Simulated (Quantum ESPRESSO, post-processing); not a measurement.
# AlN/Al(1-x)Ga(x)N (10-10) interfaces, on the lattice of AlN: a series in the share x of Ga, part 6 of 9

Wanted: a table for AlN/Al(1-x)Ga(x)N (10-10) interfaces, on the lattice of AlN against the share x of Ga, and what can be fitted to it.

Quantum ESPRESSO 7.5; plane-wave DFT, LDA, GBRV ultrasoft pseudopotentials.

So far. Step 2 (Relaxing cell and ions of the reference):  The last row is no step: it is a fresh SCF in the final cell with a new plane-wave basis, -1 meV from the row before. Step 5 (Variable-cell relaxation, 0.25):  The last row is no step: it is a fresh SCF in the final cell with a new plane-wave basis, -1 meV from the row before.

## Step 11: Relaxing cell and ions, 0.5

System of this step: Al(1-x)Ga(x)N, x = 2/4, ordered (10-10) cell. Symmetry: P3m1, No. 156, trigonal system. The conventional cell has a = 3.092 Å, b = 3.092 Å, c = 4.952 Å, α = 90.00°, β = 90.00°, γ = 120.00°. Nearest to Ga lie 4 N at 1.88 to 1.89 Å. Nearest to N lie 3 Al at 1.88 Å and 1 Ga at 1.89 Å. Al has 4 N at 1.88 to 1.89 Å nearest. Nearest to N lie 3 Ga at 1.88 Å and 1 Al at 1.89 Å. Farther neighbours and most contacts between anions are not listed.

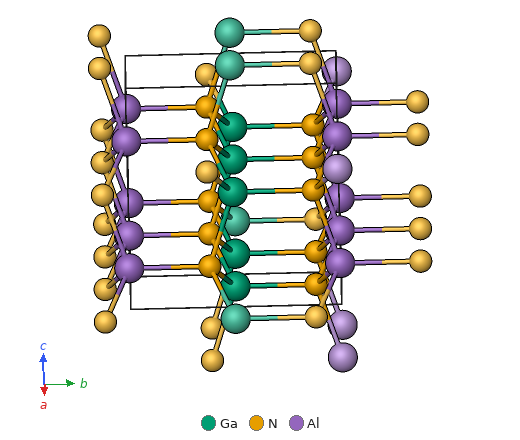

The cell of this step (gallium teal, nitrogen orange, aluminium purple). 2×1×1 cells are drawn. Some periodic images of atoms are drawn too.

m1.relax.in reads:

```
&control
  prefix = 'm1.relax'
  outdir = './out'
  pseudo_dir = './pseudo'
  nstep = 70
  forc_conv_thr = 0.0004
  calculation = 'vc-relax'
/
&system
  ibrav = 0
  nat = 8
  ntyp = 3
  ecutwfc = 48
  ecutrho = 240
  occupations = 'smearing'
  smearing = 'fd'
  degauss = 0.002
/
&electrons
  conv_thr = 1e-09
  mixing_beta = 0.4
  electron_maxstep = 120
/
&ions
/
&cell
  cell_dofree = 'z'
  press_conv_thr = 0.4
/
ATOMIC_SPECIES
  Ga  69.7230  ga_lda_v1.4.uspp.F.UPF
  N   14.0070  n_lda_v1.2.uspp.F.UPF
  Al  26.9815  al_lda_v1.uspp.F.UPF
CELL_PARAMETERS angstrom
  3.09241662500000 0.00000000000000 0.00000000000000
  0.00000000000000 4.95246770000012 0.00000000000000
  0.00000000000000 0.00000000000000 5.35621903900013
ATOMIC_POSITIONS crystal
  Ga  0.500000000000 0.500000000000 0.166666666700
  N   0.500000000000 0.882000000000 0.166666666700
  Al  0.000000000000 0.000000000000 0.333333333300
  N   0.000000000000 0.382000000000 0.333333333300
  Ga  0.000000000000 0.500000000000 0.666666666700
  N   0.000000000000 0.882000000000 0.666666666700
  Al  0.500000000000 0.000000000000 0.833333333300
  N   0.500000000000 0.382000000000 0.833333333300
K_POINTS automatic
  5 3 3 0 0 0
```

Launch:

```sh
$ OMP_NUM_THREADS=1 mpirun -n 4 pw.x -nk 2 -in m1.relax.in > m1.relax.out
```

The log of the run:

```text
[banner, memory and clock lines left out]
Program PWSCF v.7.5 starts
[...]
Message from routine setup:
[...]
number of electrons       =        64.00
     number of Kohn-Sham states=           38
     kinetic-energy cutoff     =      48.0000  Ry
     charge density cutoff     =     240.0000  Ry
[...]
number of k points=    15  Fermi-Dirac smearing, width (Ry)=  0.0020
[...]
Dense  grid:    34659 G-vectors     FFT dimensions: (  30,  48,  50)
[...]
Starting wfcs are   48 randomized atomic wfcs
[...]
estimated scf accuracy    <       6.73875788 Ry
[...]
estimated scf accuracy    <       0.34984597 Ry
[...]
estimated scf accuracy    <       0.04247967 Ry
[...]
estimated scf accuracy    <       0.00644217 Ry
[...]
estimated scf accuracy    <       0.00102489 Ry
[...]
estimated scf accuracy    <       0.00006425 Ry
[...]
estimated scf accuracy    <       0.00001400 Ry
[...]
estimated scf accuracy    <       0.00000269 Ry
[...]
estimated scf accuracy    <       0.00000023 Ry
[...]
estimated scf accuracy    <       0.00000004 Ry
[...]
estimated scf accuracy    <          2.8E-09 Ry
[...]
the Fermi energy is    10.3878 ev
!    total energy              =    -924.46108340 Ry
     estimated scf accuracy    <          1.6E-10 Ry
     smearing contrib. (-TS)   =      -0.00000000 Ry
     internal energy E=F+TS    =    -924.46108340 Ry
[...]
one-electron contribution =    -816.89612440 Ry
     hartree contribution      =     443.93471273 Ry
     xc contribution           =    -126.37598397 Ry
     ewald contribution        =    -425.12368776 Ry
     convergence has been achieved in  12 iterations
[...]
Total force =     0.078454     Total SCF correction =     0.000034
[...]
estimated scf accuracy    <       0.00211666 Ry
[...]
estimated scf accuracy    <       0.00012262 Ry
[...]
estimated scf accuracy    <       0.00002692 Ry
[...]
estimated scf accuracy    <       0.00000159 Ry
[...]
estimated scf accuracy    <       0.00000025 Ry
[...]
estimated scf accuracy    <       0.00000004 Ry
[...]
estimated scf accuracy    <          2.9E-09 Ry
[...]
the Fermi energy is    11.6392 ev
!    total energy              =    -924.46798753 Ry
     estimated scf accuracy    <          6.4E-10 Ry
     smearing contrib. (-TS)   =       0.00000000 Ry
     internal energy E=F+TS    =    -924.46798753 Ry
[...]
one-electron contribution =    -815.54094763 Ry
     hartree contribution      =     442.70734146 Ry
     xc contribution           =    -126.28130586 Ry
     ewald contribution        =    -425.35307549 Ry
     convergence has been achieved in   8 iterations
[...]
Total force =     0.036437     Total SCF correction =     0.000149
[...]
estimated scf accuracy    <       0.00082233 Ry
[...]
estimated scf accuracy    <       0.00004069 Ry
[...]
estimated scf accuracy    <       0.00000811 Ry
[...]
estimated scf accuracy    <       0.00000056 Ry
[...]
estimated scf accuracy    <       0.00000010 Ry
[...]
estimated scf accuracy    <       0.00000001 Ry
[...]
estimated scf accuracy    <          9.8E-10 Ry
[...]
the Fermi energy is    11.5712 ev
!    total energy              =    -924.46923859 Ry
     estimated scf accuracy    <          1.7E-10 Ry
     smearing contrib. (-TS)   =       0.00000000 Ry
     internal energy E=F+TS    =    -924.46923859 Ry
[...]
one-electron contribution =    -813.95389931 Ry
     hartree contribution      =     441.76437460 Ry
     xc contribution           =    -126.25492320 Ry
     ewald contribution        =    -426.02479068 Ry
     convergence has been achieved in   8 iterations
[...]
Total force =     0.009272     Total SCF correction =     0.000086
[...]
estimated scf accuracy    <       0.00002643 Ry
[...]
estimated scf accuracy    <       0.00000294 Ry
[...]
estimated scf accuracy    <       0.00000027 Ry
[...]
estimated scf accuracy    <       0.00000002 Ry
[...]
estimated scf accuracy    <          4.4E-09 Ry
[...]
estimated scf accuracy    <          1.5E-10 Ry
[...]
the Fermi energy is    11.5658 ev
!    total energy              =    -924.46930709 Ry
     estimated scf accuracy    <          2.4E-11 Ry
     smearing contrib. (-TS)   =       0.00000000 Ry
     internal energy E=F+TS    =    -924.46930709 Ry
[...]
one-electron contribution =    -813.73311065 Ry
     hartree contribution      =     441.64273772 Ry
     xc contribution           =    -126.25204644 Ry
     ewald contribution        =    -426.12688773 Ry
     convergence has been achieved in   7 iterations
[...]
Total force =     0.003225     Total SCF correction =     0.000038
[...]
estimated scf accuracy    <       0.00000301 Ry
[...]
estimated scf accuracy    <       0.00000049 Ry
[...]
estimated scf accuracy    <       0.00000003 Ry
[...]
estimated scf accuracy    <          5.3E-09 Ry
[...]
estimated scf accuracy    <          4.2E-10 Ry
[...]
estimated scf accuracy    <          2.9E-11 Ry
[...]
the Fermi energy is    11.5592 ev
!    total energy              =    -924.46931774 Ry
     estimated scf accuracy    <          5.0E-12 Ry
     smearing contrib. (-TS)   =       0.00000000 Ry
     internal energy E=F+TS    =    -924.46931774 Ry
[...]
one-electron contribution =    -813.79158194 Ry
     hartree contribution      =     441.66517467 Ry
     xc contribution           =    -126.25040695 Ry
     ewald contribution        =    -426.09250352 Ry
     convergence has been achieved in   7 iterations
[...]
Total force =     0.001398     Total SCF correction =     0.000028
[...]
estimated scf accuracy    <       0.00000110 Ry
[...]
estimated scf accuracy    <       0.00000015 Ry
[...]
estimated scf accuracy    <       0.00000002 Ry
[...]
estimated scf accuracy    <          1.7E-09 Ry
[...]
estimated scf accuracy    <          3.0E-10 Ry
[...]
the Fermi energy is    11.5531 ev
!    total energy              =    -924.46932039 Ry
     estimated scf accuracy    <          8.1E-12 Ry
     smearing contrib. (-TS)   =       0.00000000 Ry
     internal energy E=F+TS    =    -924.46932039 Ry
[...]
one-electron contribution =    -813.87291590 Ry
     hartree contribution      =     441.69840994 Ry
     xc contribution           =    -126.24895397 Ry
     ewald contribution        =    -426.04586047 Ry
     convergence has been achieved in   6 iterations
[...]
Total force =     0.000998     Total SCF correction =     0.000014
[...]
number of electrons       =        64.00
     number of Kohn-Sham states=           38
     kinetic-energy cutoff     =      48.0000  Ry
     charge density cutoff     =     240.0000  Ry
[...]
number of k points=    15  Fermi-Dirac smearing, width (Ry)=  0.0020
[...]
Dense  grid:    35401 G-vectors     FFT dimensions: (  30,  48,  54)
[...]
Starting wfcs are   48 randomized atomic wfcs
[...]
estimated scf accuracy    <       7.29091669 Ry
[...]
estimated scf accuracy    <       0.50042364 Ry
[...]
estimated scf accuracy    <       0.05277535 Ry
[...]
estimated scf accuracy    <       0.00625917 Ry
[...]
estimated scf accuracy    <       0.00177969 Ry
[...]
estimated scf accuracy    <       0.00012371 Ry
[...]
estimated scf accuracy    <       0.00000584 Ry
[...]
estimated scf accuracy    <       0.00000076 Ry
[...]
estimated scf accuracy    <       0.00000035 Ry
[...]
estimated scf accuracy    <       0.00000002 Ry
[...]
estimated scf accuracy    <          2.1E-09 Ry
[...]
estimated scf accuracy    <          1.9E-10 Ry
[...]
estimated scf accuracy    <          5.0E-11 Ry
[...]
the Fermi energy is    10.1082 ev
!    total energy              =    -924.46960889 Ry
     estimated scf accuracy    <          1.6E-12 Ry
     smearing contrib. (-TS)   =      -0.00000000 Ry
     internal energy E=F+TS    =    -924.46960889 Ry
[...]
one-electron contribution =    -813.87310941 Ry
     hartree contribution      =     441.69828617 Ry
     xc contribution           =    -126.24892519 Ry
     ewald contribution        =    -426.04586046 Ry
     convergence has been achieved in  14 iterations
[...]
Total force =     0.001006     Total SCF correction =     0.000001
[...]
```

Wall time 58 s (4 MPI ranks of Arm Neoverse V2, shared host); peak memory 0.38 GiB; 3.8 min of CPU time.

Relaxation path:

| step | energy less that of the first step (eV) | largest force (eV/Å) | volume (Å³) |
| --- | --- | --- | --- |
| 1 | 0.0000 | 1.0793 | 82.03 |
| 2 | -0.0939 | 0.4716 | 83.24 |
| 3 | -0.1110 | 0.1020 | 83.54 |
| 4 | -0.1119 | 0.0434 | 83.57 |
| 5 | -0.1120 | 0.0181 | 83.59 |
| 6 | -0.1121 | 0.0120 | 83.61 |
| 7 | -0.1160 | 0.0120 | 83.61 |

| cell as run | before | after | change |
| --- | --- | --- | --- |
| a (Å) | 3.092 | 3.092 | -0.0 % |
| b (Å) | 4.952 | 4.952 | -0.0 % |
| c (Å) | 5.356 | 5.459 | +1.9 % |
| volume (Å³/atom) | 10.25 | 10.45 | +1.9 % |

The atoms that moved most (Å, as changes of fractional coordinates times the final cell):

| atom | dx | dy | dz | length |
| --- | --- | --- | --- | --- |
| N2 | 0.000 | 0.037 | -0.008 | 0.037 |
| N6 | 0.000 | 0.037 | -0.008 | 0.037 |
| N8 | 0.000 | -0.034 | 0.009 | 0.035 |
| N4 | 0.000 | -0.034 | 0.009 | 0.035 |
| Al7 | 0.000 | -0.007 | 0.005 | 0.009 |
| Al3 | 0.000 | -0.007 | 0.005 | 0.009 |
| Ga1 | 0.000 | 0.004 | -0.006 | 0.008 |
| Ga5 | 0.000 | 0.004 | -0.006 | 0.008 |

 The last row is no step: it is a fresh SCF in the final cell with a new plane-wave basis, -4 meV from the row before.

Read from the output:

| Quantity | Value |
| --- | --- |
| free energy | -12578.0498 eV |
| Fermi energy | 10.11 eV |

## Step 12: Self-consistent run, 0.5

m1.bulk.in reads:

```
&control
  prefix = 'm1.bulk'
  outdir = './out'
  pseudo_dir = './pseudo'
  calculation = 'scf'
  tprnfor = .true.
/
&system
  ibrav = 0
  nat = 8
  ntyp = 3
  ecutwfc = 40
  ecutrho = 200
  occupations = 'smearing'
  smearing = 'fd'
  degauss = 0.002
  nbnd = 36
/
&electrons
  conv_thr = 1e-09
  mixing_beta = 0.4
  electron_maxstep = 120
/
ATOMIC_SPECIES
  Ga  69.7230  ga_lda_v1.4.uspp.F.UPF
  N   14.0070  n_lda_v1.2.uspp.F.UPF
  Al  26.9815  al_lda_v1.uspp.F.UPF
CELL_PARAMETERS angstrom
  3.09241662500000 0.00000000000000 0.00000000000000
  0.00000000000000 4.95246770000000 0.00000000000000
  0.00000000000000 0.00000000000000 5.45912766600000
ATOMIC_POSITIONS crystal
  Ga  0.500000000000 0.500856168900 0.165522344000
  N   0.500000000000 0.889387797000 0.165271006400
  Al  0.000000000000 -0.001436625800 0.334295051800
  N   0.000000000000 0.375192742500 0.334911603600
  Ga  0.000000000000 0.500856117400 0.665522331700
  N   0.000000000000 0.889387754900 0.665271000800
  Al  0.500000000000 -0.001436662700 0.834295046000
  N   0.500000000000 0.375192707900 0.834911615800
K_POINTS automatic
  10 6 6 0 0 0
```

Launch:

```sh
$ OMP_NUM_THREADS=1 mpirun -n 4 pw.x -nk 4 -in m1.bulk.in > m1.bulk.out
```

The log of the run:

```text
[banner, memory and clock lines left out]
Program PWSCF v.7.5 starts
[...]
Message from routine setup:
[...]
number of electrons       =        64.00
     number of Kohn-Sham states=           36
     kinetic-energy cutoff     =      40.0000  Ry
     charge density cutoff     =     200.0000  Ry
[...]
number of k points=   120  Fermi-Dirac smearing, width (Ry)=  0.0020
[...]
Dense  grid:    26891 G-vectors     FFT dimensions: (  27,  45,  48)
[...]
Starting wfcs are   48 randomized atomic wfcs
[...]
estimated scf accuracy    <       6.63697139 Ry
[...]
estimated scf accuracy    <       0.34843660 Ry
[...]
estimated scf accuracy    <       0.04230361 Ry
[...]
estimated scf accuracy    <       0.00634213 Ry
[...]
estimated scf accuracy    <       0.00084550 Ry
[...]
estimated scf accuracy    <       0.00006509 Ry
[...]
estimated scf accuracy    <       0.00002359 Ry
[...]
estimated scf accuracy    <       0.00000643 Ry
[...]
estimated scf accuracy    <       0.00000088 Ry
[...]
estimated scf accuracy    <       0.00000009 Ry
[...]
estimated scf accuracy    <       0.00000001 Ry
[...]
the Fermi energy is    11.2731 ev
!    total energy              =    -924.46530487 Ry
     estimated scf accuracy    <          2.8E-10 Ry
     smearing contrib. (-TS)   =       0.00000000 Ry
     internal energy E=F+TS    =    -924.46530487 Ry
[...]
one-electron contribution =    -813.87364225 Ry
     hartree contribution      =     441.70374443 Ry
     xc contribution           =    -126.24954660 Ry
     ewald contribution        =    -426.04586044 Ry
     convergence has been achieved in  12 iterations
[...]
Total force =     0.001027     Total SCF correction =     0.000029
[...]
```

Run time: 48 s. Hardware: 4 MPI ranks; peak memory 0.48 GiB; 3.2 min of CPU time.

Read from the output:

| Property | Result |
| --- | --- |
| free energy | -12577.9912 eV |
| Fermi energy | 11.27 eV |
| valence top, on the run's zero | 9.461 eV |
| conduction bottom, on the run's zero | 12.67 eV |
| gap by band count | 3.211 eV |

## Step 13: SCF with pw.x, 0.5

System of this step: AlN/Al(1-x)Ga(x)N (10-10) superlattice, x = 2/4. The cell holds 32 atoms: 12 Al, 16 N and 4 Ga. Cell: a = 3.092 Å, b = 4.952 Å, c = 21.631 Å, α = 90.0°, β = 90.0°, γ = 90.0°. The structure's axis is c.

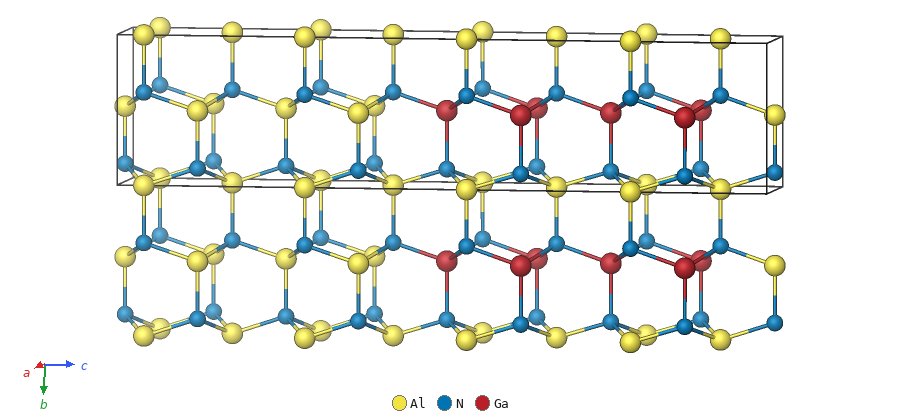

The cell of this step (aluminium yellow, nitrogen blue, gallium red). 1×2×1 cells are drawn. Some periodic images of atoms are drawn too.

m1.scf.in reads:

```
&control
  prefix = 'm1.scf'
  outdir = './out'
  pseudo_dir = './pseudo'
  calculation = 'scf'
  tprnfor = .true.
/
&system
  ibrav = 0
  nat = 32
  ntyp = 3
  ecutwfc = 40
  ecutrho = 200
  occupations = 'smearing'
  smearing = 'fd'
  degauss = 0.002
/
&electrons
  conv_thr = 1e-08
  mixing_beta = 0.4
  electron_maxstep = 160
  mixing_mode = 'TF'
  mixing_ndim = 12
/
ATOMIC_SPECIES
  Al  26.9815  al_lda_v1.uspp.F.UPF
  N   14.0070  n_lda_v1.2.uspp.F.UPF
  Ga  69.7230  ga_lda_v1.4.uspp.F.UPF
CELL_PARAMETERS angstrom
  3.09241662500000 0.00000000000000 0.00000000000000
  0.00000000000000 4.95246770000000 -0.00000107500000
  0.00000000000000 0.00000000000000 21.63069341000000
ATOMIC_POSITIONS crystal
  Al  0.500000000000 0.500114910800 0.000000000000
  N   0.500000000000 0.881885129000 -0.000000086643
  Al  0.000000000000 0.000115037000 0.041269913181
  N   0.000000000000 0.381884923800 0.041270068068
  Al  0.000000000000 0.500114911100 0.123810617757
  N   0.000000000000 0.881885128700 0.123810531189
  Al  0.500000000000 0.000115036100 0.165080531384
  N   0.500000000000 0.381884923300 0.165080686321
  Al  0.500000000000 0.500114910800 0.247621236059
  N   0.500000000000 0.881885129000 0.247621149416
  Al  0.000000000000 0.000115037000 0.288891149240
  N   0.000000000000 0.381884923800 0.288891304127
  Al  0.000000000000 0.500114911100 0.371431853816
  N   0.000000000000 0.881885128700 0.371431767248
  Al  0.500000000000 0.000115036100 0.412701767443
  N   0.500000000000 0.381884923300 0.412701922380
  Ga  0.500000000000 0.500856168900 0.495242472118
  N   0.500000000000 0.889387797000 0.495179039845
  Al  0.000000000000 -0.001436625800 0.537837119500
  N   0.000000000000 0.375192742500 0.537992724081
  Ga  0.000000000000 0.500856117400 0.621431850984
  N   0.000000000000 0.889387754900 0.621368420403
  Al  0.500000000000 -0.001436662700 0.664026500006
  N   0.500000000000 0.375192707900 0.664182109130
  Ga  0.500000000000 0.500856168900 0.747621236059
  N   0.500000000000 0.889387797000 0.747557803786
  Al  0.000000000000 -0.001436625800 0.790215883441
  N   0.000000000000 0.375192742500 0.790371488022
  Ga  0.000000000000 0.500856117400 0.873810614925
  N   0.000000000000 0.889387754900 0.873747184343
  Al  0.500000000000 -0.001436662700 0.916405263947
  N   0.500000000000 0.375192707900 0.916560873071
K_POINTS automatic
  6 5 1 0 0 0
```

Launch:

```sh
$ OMP_NUM_THREADS=1 mpirun -n 4 pw.x -nk 2 -in m1.scf.in > m1.scf.out
```

The log of the run:

```text
[banner, memory and clock lines left out]
Program PWSCF v.7.5 starts
[...]
Message from routine setup:
[...]
number of electrons       =       192.00
     number of Kohn-Sham states=          115
     kinetic-energy cutoff     =      40.0000  Ry
     charge density cutoff     =     200.0000  Ry
[...]
number of k points=    12  Fermi-Dirac smearing, width (Ry)=  0.0020
[...]
Dense  grid:   106709 G-vectors     FFT dimensions: (  27,  45, 192)
[...]
Starting wfcs are  160 randomized atomic wfcs
[...]
negative rho (up, down):  7.420E-02 0.000E+00
[...]
estimated scf accuracy    <    3267.10939871 Ry
[...]
negative rho (up, down):  2.117E-01 0.000E+00
[...]
estimated scf accuracy    <    1554.66849241 Ry
[...]
negative rho (up, down):  1.297E-01 0.000E+00
[...]
estimated scf accuracy    <      59.99818161 Ry
[...]
negative rho (up, down):  1.094E-02 0.000E+00
[...]
estimated scf accuracy    <      20.68513503 Ry
[...]
negative rho (up, down):  5.303E-03 0.000E+00
[...]
estimated scf accuracy    <       6.18939399 Ry
[...]
negative rho (up, down):  2.883E-04 0.000E+00
[...]
estimated scf accuracy    <       1.25264829 Ry
[...]
negative rho (up, down):  1.880E-02 0.000E+00
[...]
estimated scf accuracy    <       0.59011265 Ry
[...]
negative rho (up, down):  1.303E-03 0.000E+00
[...]
estimated scf accuracy    <       0.27607500 Ry
[...]
negative rho (up, down):  3.859E-04 0.000E+00
[...]
estimated scf accuracy    <       0.24655412 Ry
[...]
estimated scf accuracy    <       0.13526996 Ry
[...]
estimated scf accuracy    <       0.07545540 Ry
[...]
estimated scf accuracy    <       0.06866232 Ry
[...]
estimated scf accuracy    <       0.04118488 Ry
[...]
estimated scf accuracy    <       0.02706078 Ry
[...]
estimated scf accuracy    <       0.01618470 Ry
[...]
estimated scf accuracy    <       0.00817704 Ry
[...]
estimated scf accuracy    <       0.00208400 Ry
[...]
estimated scf accuracy    <       0.00170170 Ry
[...]
estimated scf accuracy    <       0.00122660 Ry
[...]
estimated scf accuracy    <       0.00063290 Ry
[...]
estimated scf accuracy    <       0.00084920 Ry
[...]
estimated scf accuracy    <       0.00018053 Ry
[...]
estimated scf accuracy    <       0.00010067 Ry
[...]
estimated scf accuracy    <       0.00005297 Ry
[...]
estimated scf accuracy    <       0.00001620 Ry
[...]
estimated scf accuracy    <       0.00000693 Ry
[...]
estimated scf accuracy    <       0.00000251 Ry
[...]
estimated scf accuracy    <       0.00000098 Ry
[...]
estimated scf accuracy    <       0.00000026 Ry
[...]
estimated scf accuracy    <       0.00000006 Ry
[...]
estimated scf accuracy    <       0.00000002 Ry
[...]
the Fermi energy is    10.6921 ev
!    total energy              =   -2065.11363503 Ry
     estimated scf accuracy    <          4.4E-09 Ry
     smearing contrib. (-TS)   =       0.00000000 Ry
     internal energy E=F+TS    =   -2065.11363503 Ry
[...]
one-electron contribution =   -3234.60843060 Ry
     hartree contribution      =    1725.68815118 Ry
     xc contribution           =    -330.95823100 Ry
     ewald contribution        =    -225.23512461 Ry
     convergence has been achieved in  32 iterations
[...]
Total force =     0.055919     Total SCF correction =     0.000290
[...]
```

Wall time 4.8 min (4 MPI ranks); peak memory 0.85 GiB.

This step gave:

| Item | Value |
| --- | --- |
| free energy | -28097.3024 eV |
| Fermi energy | 10.69 eV |

## Step 14: The line-up

Numbers from this step:

- mean potential in the stack, first crystal: 2.367 eV
- slope of the running mean in the stack, first crystal: -6.93e-4 eV/Å
- mean potential in the stack, second crystal: 2.359 eV
- valence top over the bulk's mean potential, second crystal: 6.152 eV
- conduction bottom over the bulk's mean potential, second crystal: 9.362 eV
- slope of the running mean in the stack, second crystal: 0.001763 eV/Å
- period along the stack, second crystal: 5.459 Å

(Continued in part 7 of 9.)

[Logs are printed without paths, hosts, clocks, repeated set-up lines and the standing remarks that a program may print on its own settings, such as how far it seeks lower states.]

[Hosts, paths, dates, database ids (printed as entryN), source tags and the programs' standing remarks are cut or masked in the printed files.]

[Maps of the electrostatic potential energy from the unnamed code leave out the sawtooth potential of an applied field or a dipole correction, so their vacuum need not be flat; planar profiles and work functions include it.]
